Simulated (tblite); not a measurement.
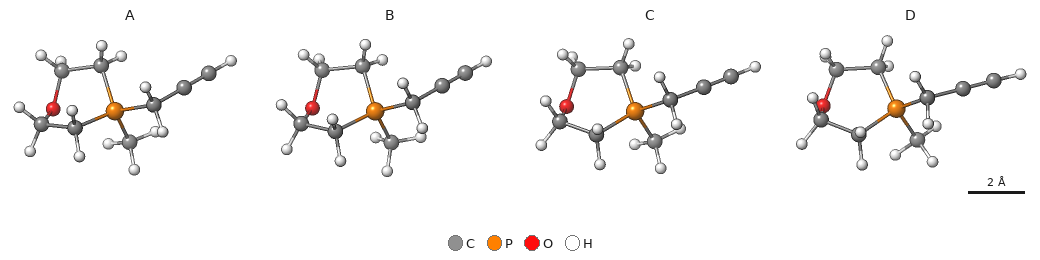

4 geometries from one relaxation of C₈H₁₄OP (charge +1), in shuffled order. Style: ball-and-stick. Shown at a tilt.

These are results of GFN2-xTB geometry optimisation, gas phase in tblite 0.8.0, not measurements. 

### Put them in the order of the run, from the start to the converged end.

D, C, B, A. They are steps 0, 41, 57, 127, at +65.3 kJ/mol, +13.3 kJ/mol, +6.43 kJ/mol relative to the last. Over 127 geometry steps the energy falls by 65.3 kJ/mol. The largest moves after the best rigid fit, 0.93 Å, are those of H atoms. Largest moves by element: H 0.93 Å, C 0.54 Å, O 0.42 Å, P 0.22 Å. Among the contacts that change: O–P 2.770 → 2.547 Å, C–C 1.501 → 1.545 Å, C–H 1.129 → 1.089 Å, C–C 1.223 → 1.197 Å. Bond angles that change, for instance: P–C–C 113.0° → 105.4°, C–P–C 106.3° → 113.9°, C–C–H 104.9° → 112.4°. Groups turn about C–P by about 40°, C–P by about 35°, C–C by about 35°.

Time and hardware: the GFN2-xTB geometry optimisation behind this (24 atoms in its input) took 1.2 s of wall time on one thread of Arm Neoverse V1, with a peak memory of 0.18 GiB. The host was shared with other jobs, which can slow a run.
